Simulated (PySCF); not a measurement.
## NMR shielding calculation of C$_{7}$H$_{6}$N$_{2}$

C$_{7}$H$_{6}$N$_{2}$ (anthranilonitrile), SMILES N#Cc1ccccc1N, computed with GIAO OPBE/6-31++G** NMR shielding, non-relativistic, IEF-PCM cyclohexane (PySCF 2.14.0).

The geometry comes from this level: GFN2-xTB. It belongs to a series of runs on one base structure; here: solvent cyclohexane; OPBE/6-31++G**; aux def2-qzvpp-jkfit. Figures and captions count atoms from 1; the log counts them from 0 in places.

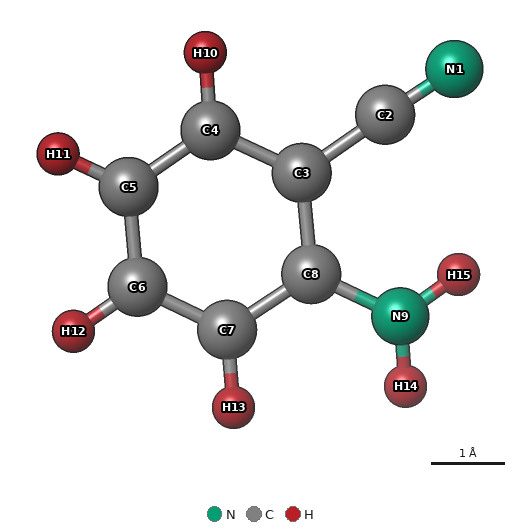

**Figure 1.** The structure as given in the input (ball-and-stick view, seen on its broad side; atoms are numbered from 1 in the order of the input). Bond lengths as drawn: C–C 1.38 to 1.41 Å, C–H 1.08 Å, C–N 1.15 to 1.36 Å and H–N 1.00 to 1.01 Å.

**Input**
```
{"job": {"kind": "nmr", "xc": "OPBE", "basis": "6-31++G**", "solvent": "cyclohexane", "pop": true, "scf": {"aux": "def2-qzvpp-jkfit"}}, "charge": 0, "multiplicity": 1}
N      2.416287     2.458012    -0.205424
C      1.512852     1.754306    -0.114409
C      0.425770     0.863757    -0.022988
C     -0.879455     1.354351     0.029438
C     -1.946275     0.484264     0.099649
C     -1.714072    -0.886337     0.112144
C     -0.429977    -1.385345     0.062466
C      0.669364    -0.525088    -0.001120
N      1.945051    -1.009000     0.013153
H     -1.036184     2.422870     0.010199
H     -2.954732     0.865098     0.140768
H     -2.547843    -1.570975     0.159919
H     -0.256110    -2.451864     0.072888
H      2.090832    -1.985242    -0.173760
H      2.700079    -0.380816    -0.204836
```

The first line tells a small driver script what to run in PySCF; the rest is the geometry in Å.

Machine: 1 CPU thread, shared host.

Run as:
```bash
OMP_NUM_THREADS=1 python <driver script> task.json out
```

**The program's output**
```
final grid: 132672 points
cycle   1  E = -379.6317693982  dE =  1.393e+00  |g| = 5.542e-01  |ddm| = 3.209e+01
cycle   2  E = -379.4437270750  dE =  1.880e-01  |g| = 1.041e+00  |ddm| = 9.221e+00
cycle   3  E = -379.6805733646  dE = -2.368e-01  |g| = 3.678e-01  |ddm| = 5.348e+00
cycle   4  E = -379.7135648373  dE = -3.299e-02  |g| = 5.422e-02  |ddm| = 1.752e+00
cycle   5  E = -379.7140386134  dE = -4.738e-04  |g| = 2.990e-02  |ddm| = 6.237e-01
cycle   6  E = -379.7142889099  dE = -2.503e-04  |g| = 1.084e-02  |ddm| = 1.702e-01
cycle   7  E = -379.7143216445  dE = -3.273e-05  |g| = 2.561e-03  |ddm| = 4.893e-02
cycle   8  E = -379.7143233006  dE = -1.656e-06  |g| = 1.020e-03  |ddm| = 3.563e-02
cycle   9  E = -379.7143235507  dE = -2.501e-07  |g| = 2.536e-04  |ddm| = 3.535e-03
cycle  10  E = -379.7143235632  dE = -1.255e-08  |g| = 1.444e-04  |ddm| = 1.614e-03
cycle  11  E = -379.7143235693  dE = -6.086e-09  |g| = 2.487e-05  |ddm| = 4.405e-04
cycle  12  E = -379.7143235694  dE = -1.148e-10  |g| = 1.725e-05  |ddm| = 2.211e-04
converged SCF energy = -379.7143235694

GIAO shielding tensors (ppm)
atom      isotropic    diamagn.    paramagn.     s11        s22        s33       span
  0 N        7.556     323.641    -316.085   -128.320    -77.213    228.200    356.520
  1 C       87.671     289.830    -202.160    -12.630     -3.253    278.896    291.526
  2 C      110.738     196.327     -85.590     52.618    108.565    171.030    118.412
  3 C       72.806     259.985    -187.180    -18.029     56.552    179.893    197.922
  4 C       89.425     271.037    -181.613      4.520     76.202    187.553    183.033
  5 C       74.043     273.316    -199.272    -18.425     57.129    183.427    201.853
  6 C       92.642     287.776    -195.134     19.263     81.975    176.688    157.424
  7 C       59.451     267.869    -208.418    -10.560     25.527    163.386    173.945
  8 N      196.736     348.003    -151.267    156.541    193.401    240.266     83.725
  9 H       24.064      23.484       0.579     21.160     23.289     27.742      6.583
 10 H       24.840      28.059      -3.219     21.883     25.578     27.059      5.176
 11 H       24.209      30.961      -6.752     21.424     24.217     26.985      5.561
 12 H       24.896      31.339      -6.443     21.450     24.662     28.574      7.124
 13 H       27.286      29.375      -2.089     21.034     25.836     34.990     13.956
 14 H       26.818      33.537      -6.719     19.867     27.276     33.312     13.445
```

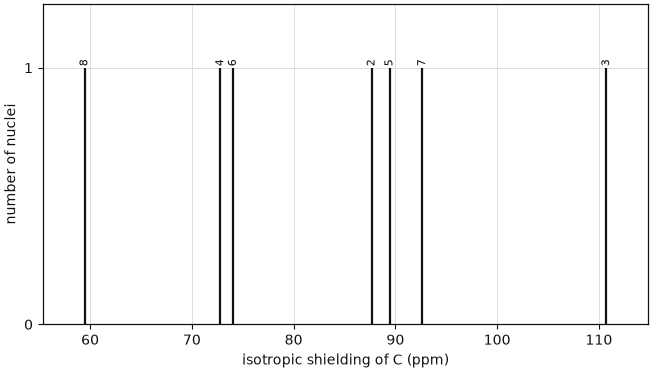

**Figure 2.** Isotropic shieldings of the carbon nuclei in this fixed geometry, labelled by atom number; shielding grows to the right, so chemical shift grows to the left. The least shielded is C8 (59.5 ppm), the most shielded C3 (110.7 ppm).

**Results in brief**

```tsv
quantity	value
outcome	converged
total energy	−379.714324 hartree
HOMO	−5.37 eV
LUMO	−2.00 eV
dipole moment	4.84 D
isotropic shielding, N	7.6 to 196.7 ppm
isotropic shielding, C	59.5 to 110.7 ppm
isotropic shielding, H	24.1 to 27.3 ppm
wall time	46 s
peak memory	0.89 GiB
```

**Remarks**

Settings chosen away from the usual ones: solvent cyclohexane; OPBE/6-31++G**; aux def2-qzvpp-jkfit.

Hardware: one thread of Intel Xeon Platinum 8259CL. The machine was shared with other jobs.
